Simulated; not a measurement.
## HfS2/HfS2/HfS2 (1T multilayer): band gap by G0W0 on PBE

Aim: the quasiparticle gap of HfS2/HfS2/HfS2 (1T multilayer), starting from PBE.

Main program and level: unnamed code; PBE, then G0W0 on it, plane waves, PAW.

**1. The structure**

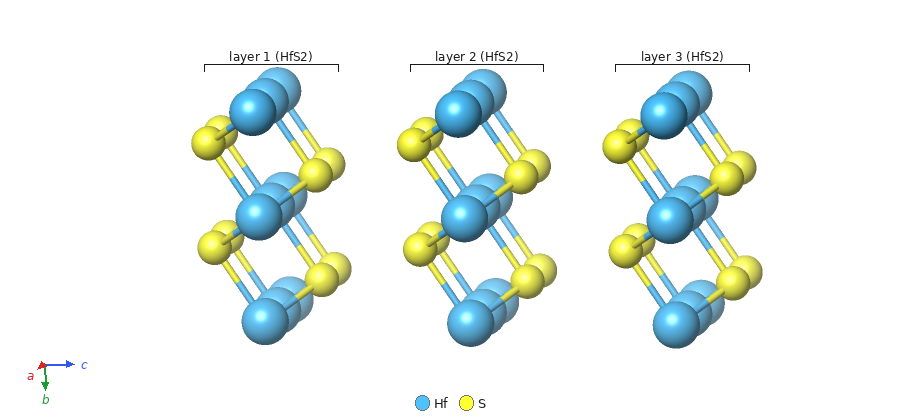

Start, viewed from the side, with the c axis across the page; hafnium blue, sulfur yellow. 2×2×1 cells are drawn. Some periodic images of atoms are drawn too.

The cell holds 9 atoms: 3 Hf and 6 S. Cell: a = 3.640 Å, b = 3.640 Å, c = 56.600 Å, α = 90.0°, β = 90.0°, γ = 120.0°. Regions: layer 1 (HfS2), 3 atoms (1 Hf and 2 S); layer 2 (HfS2), 3 atoms (1 Hf and 2 S); layer 3 (HfS2), 3 atoms (1 Hf and 2 S). Vacuum lies along c.

The start is a generated structure, not a measured one. At the settings of the band run the largest force is still 0.09 eV/Å. Spin-orbit coupling is left out unless a step names it. The Coulomb interaction is cut off across the vacuum.

**2. Relaxing the structure**

Gaps follow bond lengths, so the structure is brought to rest first.

This step: DFT, PBE-D3(BJ), plane waves, PAW; PAW set soft_1.

input.yaml

```yaml
crystal:
  lattice:
    - [3.64, 0.0, 0.0]
    - [-1.82, 3.1523324698, 0.0]
    - [0.0, 0.0, 56.6]
  atoms:
    - { symbol: Hf, position: [0.0, 0.0, 0.3957597173] }
    - { symbol: S, position: [0.3333333333, 0.6666666667, 0.4213780919] }
    - { symbol: S, position: [0.6666666667, 0.3333333333, 0.3701413428] }
    - { symbol: Hf, position: [0.0, 0.0, 0.5] }
    - { symbol: S, position: [0.3333333333, 0.6666666667, 0.5256183745] }
    - { symbol: S, position: [0.6666666667, 0.3333333333, 0.4743816255] }
    - { symbol: Hf, position: [0.0, 0.0, 0.6042402827] }
    - { symbol: S, position: [0.3333333333, 0.6666666667, 0.6298586572] }
    - { symbol: S, position: [0.6666666667, 0.3333333333, 0.5786219081] }
  periodic: [true, true, false]
kpoints:
  mp_grid: { grid: [6, 6, 1] }
hamiltonian:
  xc: pbe
  dispersion: d3bj
  pseudopotentials: { kind: paw, paw: { folder: soft_1 } }
scf:
  occupations: { method: fermi_dirac, width: 0.02 }
relax:
  f_tol: 0.01
  max_steps: 100
  cell: {}
```

Launch:

```
dft run input.yaml --threads 3 --pin off --max-ram 92160MiB --backend cuda --events-out ev --progress --plain --runs-dir out --devices 1 --max-vram 13GiB
```

Numbers of over 12 decimals in the logs are rounded to 6 here.

Output:

```text
GPUs: using 1 of 1 available (devices: 1).
Engine: dft, x86_64-unknown-linux-gnu
Pseudopotentials: kind: paw
Pseudopotential: Hf, paw, valence charge 26, recommended cutoff 420 eV (normal), soft_1/Hf.paw
Pseudopotential: S, paw, valence charge 6, recommended cutoff 420 eV (normal), soft_1/S.paw
Functional definition: PBE
  parameter kappa = 0.804
  parameter beta = 0.066725
  exchange = pbe_x(kappa = kappa, mu = beta*pi^2/3)
  correlation = pbe_c(beta = beta)
device memory: the entry about to start is reckoned to put 5.3 GiB on a device that reports 40.8 GiB free (of which the cap on the GPU budget leaves the run 13.0 GiB)
GPU FFT provider: cuFFT
GPU libraries: cuBLAS 13.8.2, cuFFT 12.4.0, cuSOLVER 12.3.4
Crystal: 9 atoms, lattice volume = 649.456 Å³
Basis set: ecut = 420 eV, 12489 PW (Γ), exchange–correlation on 50×50×768 points (8 copies of the dense FFT grid, shifted against one another)
Bands: 69, of which v1, the nominal top of the filled ones, is band 57 counted from 1 (56 counted from 0)
Symmetry: 12 space group operations
Space group: P-3m1 (ITA 164), of the structure as read, at distance tolerance 8.7e-5 Å
k-points: 7 of 36
Non-local potential: Hf, projectors of the file, l = 0: 3, l = 1: 2, l = 2: 2, l = 3: 3
Non-local potential: S, projectors of the file, l = 0: 2, l = 1: 2, l = 2: 1
PAW form: soft (Blöchl's): semilocal exchange-correlation on the pseudo side does not see the compensation charge
PAW one-centre angular grid: Hf, 590 points (default); XC on 64 Gauss nodes
PAW one-centre angular grid: S, 110 points (default); XC on 64 Gauss nodes
Initial density: superposition of atomic densities (neutral atoms: chi_scale 0, normalization atom)
Initial wavefunctions: pseudopotential atomic-orbital guess
GPU buffer pool allocated for 240000 grid points (all kernels)
GPU transforms: local potential and band sums: pruned to the plane-wave sphere, on 25×25×384
Functional: x = pbe(κ = 0.804, μ = 0.219515), c = pbe(β = 0.066725)
SCF iter   1: F=—  HF=-52598.357306 eV  |F-HF|=—  |Δ(HF+E_count)|=         —  Δρ=2.97e-2  dr2=9.33e0  ethr=3.10e-3  ⟨swp⟩=14.3  Hψ=3090  notcnv=0  defer=2
preconditioner: auto → Resta (q_TF=auto, 2.042 Å⁻¹)  ε∞=2.4  [insulator: Δε(μ)=2.170 eV  Ē_g=11.535 eV  σ=0.020 eV  W_gap=1.00  n_scr=78 (ndim 8)  ℏωp=13.8 eV  f_vac=0.679  D(μ)=0.00/eV (n_scr^D=0)  ε∞_Penn≈2.4  vacuum switching on, ρ_ref=9.6e-3 e/Å³]
SCF iter   2: F=—  HF=-52595.834765 eV  |F-HF|=—  |Δ(HF+E_count)|=    2.52e0  Δρ=1.16e-2  dr2=9.83e-1  ethr=3.10e-3  ⟨swp⟩=4.7  Hψ=1263  notcnv=0  defer=24
SCF iter   3: F=—  HF=-52595.667151 eV  |F-HF|=—  |Δ(HF+E_count)|=   1.68e-1  Δρ=5.86e-3  dr2=1.91e-1  ethr=8.62e-4  ⟨swp⟩=3.7  Hψ=1106  notcnv=0  defer=24
SCF iter   4: F=—  HF=-52595.663897 eV  |F-HF|=—  |Δ(HF+E_count)|=   3.25e-3  Δρ=2.40e-3  dr2=2.17e-2  ethr=1.67e-4  ⟨swp⟩=4.1  Hψ=1110  notcnv=0  defer=24
SCF iter   5: F=—  HF=-52595.668960 eV  |F-HF|=—  |Δ(HF+E_count)|=   5.06e-3  Δρ=4.15e-4  dr2=1.39e-3  ethr=1.90e-5  ⟨swp⟩=2.6  Hψ=1033  notcnv=0  defer=24
SCF iter   6: F=—  HF=-52595.667865 eV  |F-HF|=—  |Δ(HF+E_count)|=   1.09e-3  Δρ=1.50e-4  dr2=4.39e-4  ethr=1.22e-6  ⟨swp⟩=3.0  Hψ=1165  notcnv=0  defer=24
SCF iter   7: F=—  HF=-52595.668126 eV  |F-HF|=—  |Δ(HF+E_count)|=   2.60e-4  Δρ=9.42e-5  dr2=2.39e-4  ethr=3.85e-7  ⟨swp⟩=3.0  Hψ=749  notcnv=0  defer=24
SCF iter   8: F=—  HF=-52595.668323 eV  |F-HF|=—  |Δ(HF+E_count)|=   1.98e-4  Δρ=4.42e-5  dr2=4.36e-5  ethr=2.10e-7  ⟨swp⟩=2.0  Hψ=600  notcnv=0  defer=24
SCF iter   9: F=—  HF=-52595.668850 eV  |F-HF|=—  |Δ(HF+E_count)|=   5.26e-4  Δρ=1.57e-5  dr2=3.10e-6  ethr=3.83e-8  ⟨swp⟩=3.3  Hψ=1002  notcnv=0  defer=24
SCF iter  10: F=—  HF=-52595.668851 eV  |F-HF|=—  |Δ(HF+E_count)|=   1.14e-6  Δρ=7.69e-6  dr2=8.83e-7  ethr=2.72e-9  ⟨swp⟩=2.9  Hψ=1066  notcnv=0  defer=24
SCF iter  11: F=-52595.668850 eV  HF=-52595.668851 eV  |F-HF|=1.04e-7  |Δ(HF+E_count)|=   2.94e-7  Δρ=3.12e-6  dr2=8.71e-8  ethr=8.77e-11  ⟨swp⟩=6.0  Hψ=2978  notcnv=0
SCF 1 converged in 11 iterations: F = -52595.668850 eV  dr2 = 8.71e-8
  greatest PAW one-centre occupation: 0.999 electrons in one spin orbital (limit 2), on the Hf atom at site 6 (counted from 0), in its partial waves of l = 0
relax step   1: F+E_penalty+E_count = -52595.66885045 eV  Δ(F+E_penalty+E_count) = +0.000e0 eV  max|allowed force component| = 6.963e-2 eV/Å  Δτ_max = 0.0000 Å  P = -2.614 N/m  Ω = 649.456 Å³  fix = [c, alpha, beta]  reactions: c +0.000 N/m  (11 SCF iters, dr2 threshold 1.00e-7 eV, accepted)
[...]
relax step   2: F+E_penalty+E_count = -52595.68103665 eV  Δ(F+E_penalty+E_count) = -1.219e-2 eV  max|allowed force component| = 9.358e-2 eV/Å  Δτ_max = 0.1972 Å  P = +1.127 N/m  Ω = 634.139 Å³  energy of the carried Pulay correction = +9.678e-4 eV  fix = [c, alpha, beta]  reactions: c +0.000 N/m  (9 SCF iters, dr2 threshold 9.00e-7 eV, accepted)
[...]
relax step   3: F+E_penalty+E_count = -52595.68831306 eV  Δ(F+E_penalty+E_count) = -7.276e-3 eV  max|allowed force component| = 6.964e-2 eV/Å  Δτ_max = 0.0987 Å  P = +0.418 N/m  Ω = 639.956 Å³  energy of the carried Pulay correction = +5.976e-4 eV  fix = [c, alpha, beta]  reactions: c +0.000 N/m  (8 SCF iters, dr2 threshold 5.47e-7 eV, accepted)
[...]
relax step   4: F+E_penalty+E_count = -52595.68938476 eV  Δ(F+E_penalty+E_count) = -1.072e-3 eV  max|allowed force component| = 2.715e-3 eV/Å  Δτ_max = 0.0261 Å  P = +0.016 N/m  Ω = 640.322 Å³  energy of the carried Pulay correction = +5.744e-4 eV  fix = [c, alpha, beta]  reactions: c +0.000 N/m  (7 SCF iters, dr2 threshold 3.03e-7 eV, accepted)
[...]
relax step   5: F+E_penalty+E_count = -52595.68881844 eV  Δ(F+E_penalty+E_count) = +5.663e-4 eV  max|allowed force component| = 2.862e-3 eV/Å  Δτ_max = 0.0000 Å  P = +0.014 N/m  Ω = 640.322 Å³  fix = [c, alpha, beta]  reactions: c +0.000 N/m  stress off target by 1.38e-2 N/m on what of the cell is left free  SCF on the basis re-selected at this cell (its energy is not comparable with the rows above)  (9 SCF iters)
basis re-selected at this cell: Δ(F+E_penalty+E_count) = +5.663e-4 eV, ΔP = -0.002 N/m vs the last step (what re-selecting the basis moved, of the pressure what is left beyond the Pulay correction that the steps carried, after the strain that the cell walked since its last selection, with what the two solves' SCF thresholds leave and, on support functions, any second-order correction that the steps lacked; it is no m [...]
SCF converged after 9 iterations
Free energy (F): -52595.688818 eV
Harris-Foulkes:  -52595.688818 eV  (|F-HF|=2.84e-10)
Internal energy: -52595.688818 eV  (E = F + TS)
E sigma→0 (E₀):  -52595.688818 eV
Fermi energy:    -5.764586 eV
--- Per-component energies (eV) ---
  E_band       = -2371.282435
  E_kinetic    = 1849.937814
  E_local      = -921649.372083  (includes V_loc(G=0)·N_el)
  E_nonlocal   = 390.286905
  E_hartree    = 459267.078259
  E_xc         = -1332.278181
  E_vxc        = -1259.464375  (∫ρ·V_xc dr)
  E_paw        = -26744.595615  (= ΣΔE_a)
  E_vpaw       = -236.827157  (= ΣTr[D̂ρ^β])
  E_aug_tail   = 0.000244  (compensation charges beyond the density's cutoff)
  E_ewald      = 435625.953672
  E_disp       = -2.699834  (pairwise vdW)
  E_smearing   = -0.000000  (= −TS)
  E_closure    = 0.000000  (closes the sum)
  Σ components = -52595.688818   (vs F -52595.688818, Δ=0.00e0)
--- Forces (eV/Å), atoms counted from 1 ---
  atom   1  Hf     0.00000000    -0.00000000     0.00106631
  atom   2  S      0.00000000    -0.00000000     0.00281797
  atom   3  S     -0.00000000     0.00000000    -0.00188354
  atom   4  Hf     0.00000000     0.00000000     0.00000000
  atom   5  S      0.00000000    -0.00000000     0.00286188
  atom   6  S     -0.00000000     0.00000000    -0.00286188
  atom   7  Hf    -0.00000000     0.00000000    -0.00106631
  atom   8  S      0.00000000    -0.00000000     0.00188354
  atom   9  S     -0.00000000     0.00000000    -0.00281797
  max |Σ_I F_I| component: 8.67e-19 eV/Å
--- 2D stress c σ (N/m, compression-positive) ---
        0.013794       0.000000       0.000000
        0.000000       0.013794       0.000000
        0.000000       0.000000       0.000000
  P = ½ c Tr σ = 0.0138 N/m
--- Band table (eV; the first three rows and the last of 7) ---
  k-point 0: bands = [... 53 lower, -6.3594, -6.3594, -6.3126, -6.3126, -4.3223, -4.3223, -4.2938, -4.2938, ... 8 higher]
  k-point 1: bands = [... 53 lower, -6.9477, -6.8795, -6.8015, -6.4320, -4.4607, -4.4345, -4.4248, -3.5343, ... 8 higher]
  k-point 2: bands = [... 53 lower, -7.4009, -7.3187, -7.2809, -6.9539, -5.0073, -4.9530, -4.9110, -2.6378, ... 8 higher]
  k-point 6: bands = [... 53 lower, -8.1803, -8.1196, -8.1196, -7.9679, -3.6187, -3.5286, -3.4630, -2.8991, ... 8 higher]
--- Relaxed structure (4 steps of the walk, 4 accepted, 1 SCFs on fresh bases) ---
  F+E_penalty+E_count = -52595.68881844 eV   max|allowed force component| = 2.862e-3 eV/Å   (the final SCF, on the basis selected at the relaxed cell)
  cell:  # Å, volume = 640.3217 Å³
    - [3.614312, 0.0, 0]
    - [-1.807156, 3.130086, 0]
    - [0, 0, 56.6]
  atoms:
    - { symbol: Hf, position: [0, 0, 0.397911] }
    - { symbol: S, position: [0.333333, 0.666667, 0.423580] }
    - { symbol: S, position: [0.666667, 0.333333, 0.372190] }
    - { symbol: Hf, position: [0, 0, 0.500000] }
    - { symbol: S, position: [0.333333, 0.666667, 0.525655] }
    - { symbol: S, position: [0.666667, 0.333333, 0.474345] }
    - { symbol: Hf, position: [0, 0, 0.602089] }
    - { symbol: S, position: [0.333333, 0.666667, 0.627810] }
    - { symbol: S, position: [0.666667, 0.333333, 0.576420] }
```

Run time: 12 s. Hardware: 1 × NVIDIA H100 80GB HBM3 (shared by 6 runs) with 3 threads of AMD EPYC 7R13 (Zen 3), shared host; peak memory 1.1 GiB.

The steps of the relaxation:

| step | energy less that of the first step (eV) | largest force component (eV/Å) | volume (Å³) |
| --- | --- | --- | --- |
| 1 | 0.0000 | 0.0696 | 649.46 |
| 2 | -0.0122 | 0.0936 | 634.14 |
| 3 | -0.0195 | 0.0696 | 639.96 |
| 4 | -0.0205 | 0.0027 | 640.32 |
| 5* | -0.0200 | 0.0029 | 640.32 |

Relaxation steps marked * repeat the geometry before them on a plane-wave basis chosen anew for their cell, so energy and pressure can jump there.

The run keeps the 12 symmetry operations that it works with, so distortions that break them were not tested.

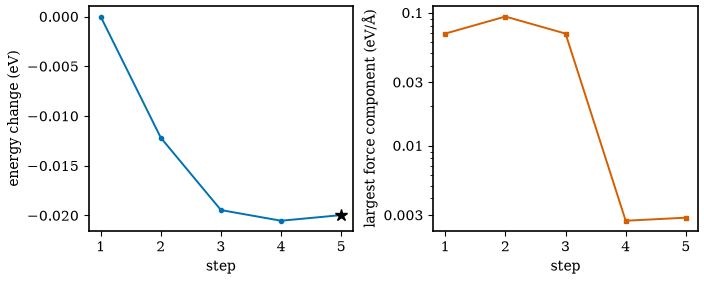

Energy and largest force along the relaxation. Stars mark steps on a basis chosen anew.

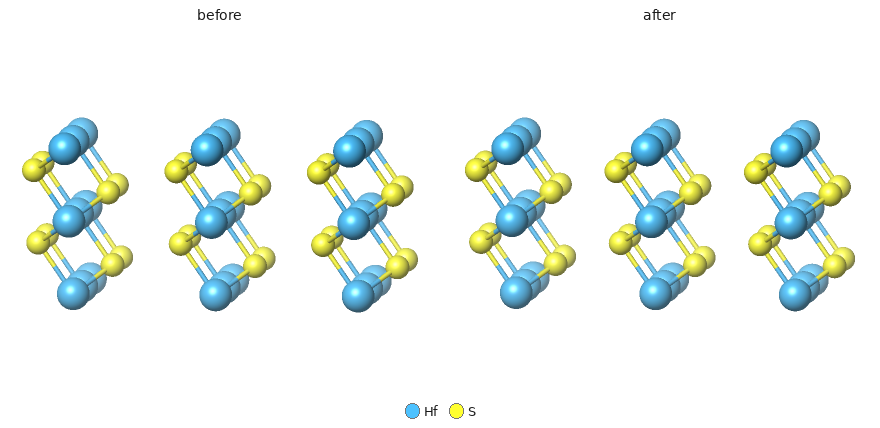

Before and after, at one scale.

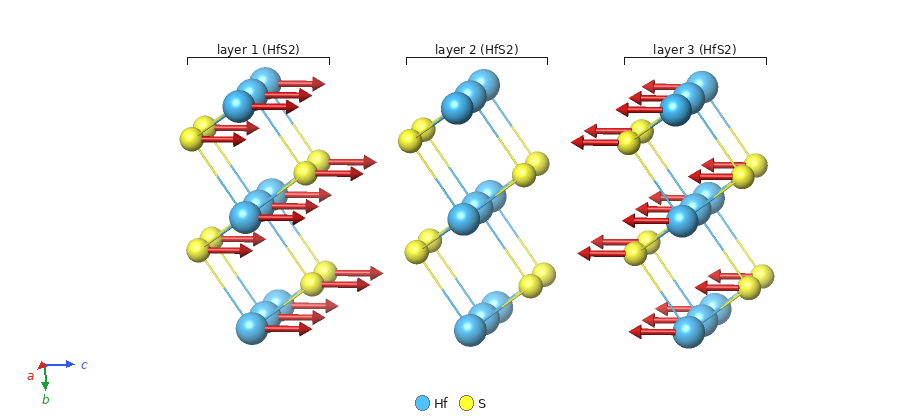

Displacements in the relaxation, exaggerated, measured against the changing cell; the longest in the cell stands for 0.12 Å. 2×2×1 cells are drawn. Some periodic images of atoms are drawn too.

```
cell as run  before  after  change
      a (Å)   3.640  3.614  -0.7 %
      b (Å)   3.640  3.614  -0.7 %
```

The atoms that moved most (Å, along periodic axes as changes of fractional coordinates times the final cell, across vacuum about the mean position):

```
atom     dx     dy      dz  length
  S9  0.000  0.000  -0.125   0.125
  S2  0.000  0.000   0.125   0.125
 Hf7  0.000  0.000  -0.122   0.122
 Hf1  0.000  0.000   0.122   0.122
  S8  0.000  0.000  -0.116   0.116
  S3  0.000  0.000   0.116   0.116
```

**3. The PBE band structure**

The cheap functional maps the bands first; the places of the edges decide which points the dearer methods must see.

This step: DFT, PBE, plane waves, PAW; PAW set soft_1.

The cell differs from the one that the last finished run ended in (c 56.600 → 52.100 Å).

input.yaml

```yaml
crystal:
  lattice:
    - [3.6143115939, 0.0, 0.0]
    - [-1.8071557969, 3.1300856575, 0.0]
    - [0.0, 0.0, 52.1]
  atoms:
    - { symbol: Hf, position: [0.0, 0.0, 0.3890936916] }
    - { symbol: S, position: [0.3333333333, 0.6666666667, 0.4169792864] }
    - { symbol: S, position: [0.6666666667, 0.3333333333, 0.3611506974] }
    - { symbol: Hf, position: [0.0, 0.0, 0.5] }
    - { symbol: S, position: [0.3333333333, 0.6666666667, 0.5278709897] }
    - { symbol: S, position: [0.6666666667, 0.3333333333, 0.4721290103] }
    - { symbol: Hf, position: [0.0, 0.0, 0.6109063084] }
    - { symbol: S, position: [0.3333333333, 0.6666666667, 0.6388493026] }
    - { symbol: S, position: [0.6666666667, 0.3333333333, 0.5830207136] }
  periodic: [true, true, false]
kpoints:
  mp_grid: { grid: [6, 6, 1] }
  band_path:
    path:
      - [0, 0, 0]
      - [0.5, 0, 0]
      - [0.3333333333333, 0.3333333333333, 0]
      - [0, 0, 0]
    npoints: 10
hamiltonian:
  xc: pbe
  pseudopotentials: { kind: paw, paw: { folder: soft_1 } }
scf:
  occupations: { method: fermi_dirac, width: 0.02 }
  n_extra_bands: 7
output:
  eigenvalues: true
  forces: true
  stress: true
  write_density: true
  write_potential: true
  elf: true
  volumetric_format: npy
```

Output:

```text
[...]
GPUs: using 1 of 1 available (devices: 1).
[...]
GPU FFT provider: cuFFT
GPU libraries: cuBLAS 13.8.2, cuFFT 12.4.0, cuSOLVER 12.3.4
Crystal: 9 atoms, lattice volume = 589.413 Å³
Basis set: ecut = 420 eV, 11395 PW (Γ), exchange–correlation on 50×50×720 points (8 copies of the dense FFT grid, shifted against one another)
Bands: 64, of which v1, the nominal top of the filled ones, is band 57 counted from 1 (56 counted from 0)
Symmetry: 12 space group operations
[...]
k-points: 7 of 36
[...]
GPU buffer pool allocated for 225000 grid points (all kernels)
[...]
SCF iter   1: F=—  HF=-52595.594135 eV  |F-HF|=—  |Δ(HF+E_count)|=         —  Δρ=3.09e-2  dr2=8.92e0  ethr=3.10e-3  ⟨swp⟩=15.6  Hψ=2920  notcnv=0
[...]
SCF iter  10: F=-52592.988992 eV  HF=-52592.988992 eV  |F-HF|=2.94e-8  |Δ(HF+E_count)|=   3.30e-8  Δρ=3.20e-6  dr2=8.12e-8  ethr=8.77e-11  ⟨swp⟩=29.4  Hψ=6626  notcnv=0
SCF 1 converged in 10 iterations: F = -52592.988992 eV  dr2 = 8.12e-8
[...]
NSCF: frozen V_eff on 31 k-points
WARN: The output density's exchange-correlation potential varies sharply where the density is thin. Do not read a vacuum level from v_tot or v_xc, or from such a field of the output density. On a cell that repeats whose density bears no net charge and no dipole along the vacuum's axis use v_es (v_loc + v_h of the components); under efield.dipole_correction with no amplitude use v_es + v_field, which holds any externa [...]
SCF converged after 10 iterations
Free energy (F): -52592.988992 eV
[...]
Internal energy: -52592.988992 eV  (E = F + TS)
E sigma→0 (E₀):  -52592.988992 eV
Fermi energy:    -5.764852 eV
[...]
--- Forces (eV/Å), atoms counted from 1 ---
  atom   1  Hf     0.00000000    -0.00000000    -0.07739255
  atom   2  S      0.00000000    -0.00000000    -0.02732632
  atom   3  S     -0.00000000     0.00000000    -0.08928786
  atom   4  Hf     0.00000000     0.00000000     0.00000000
  atom   5  S      0.00000000    -0.00000000    -0.01108816
  atom   6  S     -0.00000000     0.00000000     0.01108816
  atom   7  Hf    -0.00000000     0.00000000     0.07739255
  atom   8  S      0.00000000    -0.00000000     0.08928786
  atom   9  S      0.00000000     0.00000000     0.02732632
  max |Σ_I F_I| component: 9.25e-18 eV/Å
--- 2D stress c σ (N/m, compression-positive) ---
        4.122741       0.000000       0.000000
        0.000000       4.122741       0.000000
        0.000000       0.000000       0.000000
  P = ½ c Tr σ = 4.1227 N/m
--- Band table (eV; the first three rows and the last of 7) ---
  k-point 0: bands = [... 53 lower, -6.3597, -6.3597, -6.3129, -6.3129, -4.3225, -4.3225, -4.2941, -4.2941, ... 3 higher]
  k-point 1: bands = [... 53 lower, -6.9480, -6.8798, -6.8018, -6.4322, -4.4610, -4.4348, -4.4251, -3.5345, ... 3 higher]
  k-point 2: bands = [... 53 lower, -7.4012, -7.3190, -7.2812, -6.9541, -5.0075, -4.9533, -4.9113, -2.6381, ... 3 higher]
  k-point 6: bands = [... 53 lower, -8.1806, -8.1199, -8.1199, -7.9681, -3.6189, -3.5289, -3.4633, -2.8993, ... 3 higher]
```

It took 7.7 s on 1 × NVIDIA H100 80GB HBM3 (shared by 6 runs) with 3 threads; peak memory 1.2 GiB; 9 s of CPU time.

In the SCF lines HF is the Harris–Foulkes energy and dr2 the Hartree energy of the density residual, in eV; the loop may stop once dr2 is under the threshold and the program's other checks hold. Hψ counts applications of the Hamiltonian.

Numbers from this step:

```yaml
filled_bands: 57
gap: 1.103 eV
valence_top_at: Γ
conduction_bottom_at: M
least_direct_gap: 1.915 eV
cell_height: 52.10 Å
thickness_between_outer_atoms: 14.47 Å
ionisation_potential_top_face: 6.313 eV
electron_affinity_top_face: 5.210 eV
```

The gap is indirect, with the least direct gap 0.81 eV higher.

The electronic bands at the labelled points (eV, zero at the top of the highest nominally filled band):

```
point  band 54  band 55  band 56  band 57  band 58  band 59  band 60  band 61
    Γ    -0.05    -0.05     0.00     0.00     1.99     1.99     2.02     2.02
    M    -1.23    -1.10    -1.00    -0.94     1.10     1.17     1.21     4.12
    K    -1.87    -1.81    -1.81    -1.66     2.69     2.78     2.85     3.41
    Γ    -0.05    -0.05     0.00     0.00     1.99     1.99     2.02     2.02
```

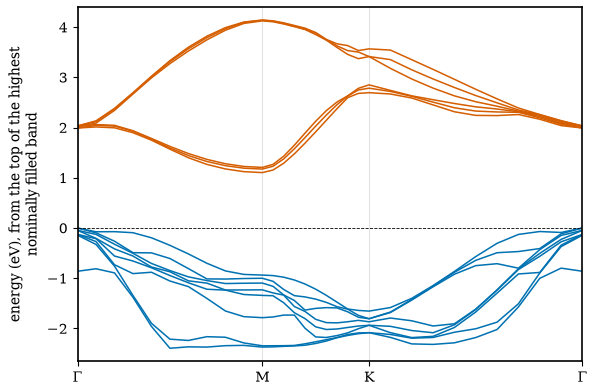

Electronic bands along the path; lines of filled and empty bands in two colours.

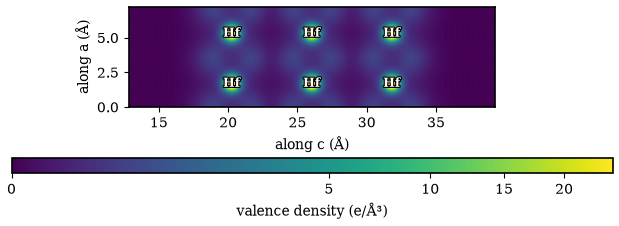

Valence density in the ca plane at fractional y = 0.000, with atoms of Hf within 0.2 Å of it. It is the smooth field of the valence electrons, not physical close to the nuclei. The map starts off the cell's origin, so that atoms lie inside it. The colour scale is stretched toward low values. The far vacuum is left out of the map.

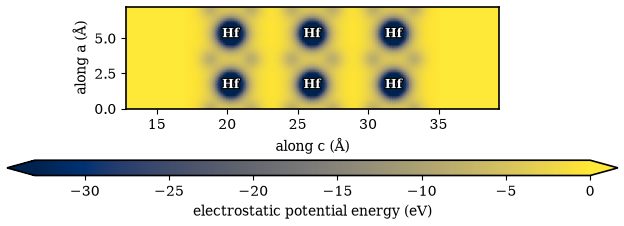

Electrostatic potential energy in the ca plane at fractional y = 0.000, with atoms of Hf within 0.2 Å of it. With pseudopotentials it is smooth inside the atoms' cores, unlike the true potential. The map starts off the cell's origin, so that atoms lie inside it. The far vacuum is left out of the map.

(Continued in part 2 of 2.)

[Paths, hosts, dates, memory and timing lines, banners, echoed tables and standing remarks are left out of the program output.]

[Logs are printed without paths, hosts, clocks, repeated set-up lines and the standing remarks that a program may print on its own settings, such as how far it seeks lower states.]

[Runs of the session that timed out or met a known fault of the program may be left out.]

[Cells called generated may have been cut or substituted from an entry of the Crystallography Open Database or the Materials Project.]

[Hosts, paths, dates, database ids (printed as entryN), source tags and the programs' standing remarks are cut or masked in the printed files.]
